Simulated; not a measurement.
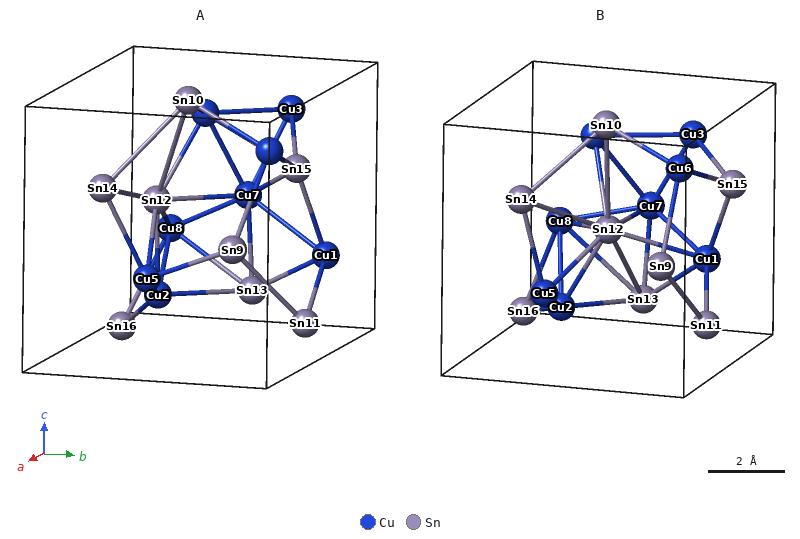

Two geometries of a crystal of CuSn (a generated structure, set up in P1) (coarse preliminary run), drawn at one scale. One is the start of a relaxation, the other its converged end. A ball-and-stick model of the cell of the calculation, reduced to other axes (origin shifted), seen slightly off an axis. Lengths and directions refer to the drawn axes.

Computed with DFT PBE, scalar-relativistic, plane waves, PAW. Settings: plane-wave cutoff 420 eV; k-point mesh 3 × 3 × 3; occupations gaussian; smearing width 0.1 eV; no spin polarisation; cell and atoms relaxed; force threshold 0.04 eV/Å; at most 25 steps.

Which geometry has the lower energy?

Answer. Structure A is the relaxed one. Case: elements placed on the bcc lattice with unlike neighbours, relaxed further on a centred mesh. Over 19 accepted moves (21 points after the start) the energy falls by 55.6 meV per atom. Largest force component: 0.19 eV/Å at the start, 0.012 eV/Å at the end. The pressure goes from 0.46 to 0.03 GPa. The line search rejected the trial step at point 8 of the run. The SCF was repeated once at an unchanged geometry on a basis and grid sized afresh for the cell, which shifted the energy by 0.2 meV per atom at most. The largest move relative to the cell is that of a Sn atom, 1.32 Å roughly along [−1 −3 1]. By element the largest moves are Sn 1.32 Å, Cu 1.02 Å. The drawn cell changes as follows: a 6.782 → 6.631 Å (−2.2 %), b 6.800 → 6.670 Å (−1.9 %), c 6.870 → 7.277 Å (+5.9 %), α 90.0° → 89.9°, β 91.7° → 91.8°, γ 91.7° → 102.1°; the volume changes by −0.6 %. Some distances before and after: Cu–Sn 2.822 → 4.734 Å, Cu–Sn 4.761 → 2.864 Å, Cu–Sn 4.343 → 2.795 Å, Cu–Sn 2.846 → 4.307 Å. New bonds form, among them: Cu–Sn (3.62 → 2.65 Å), Cu–Sn (4.02 → 2.64 Å). Among the angles between lasting bonds that change: Cu–Sn–Sn 106.4° → 158.5°, Cu–Sn–Cu 61.4° → 97.0°, Cu–Sn–Cu 143.9° → 114.7°. The space group stays P1 (No. 1).

Timing: the PBE cell relaxation behind this (16 atoms in its input) took 7.7 min on 4 threads of Intel Xeon Platinum 8488C (Sapphire Rapids), with a peak memory of 1.6 GiB. Launch command: `dft run input.yaml --threads 4 --pin off --max-ram 9216MiB --backend cpu --events-out ev --progress --plain --runs-dir out`. The host was shared with other jobs. The program was a development build.
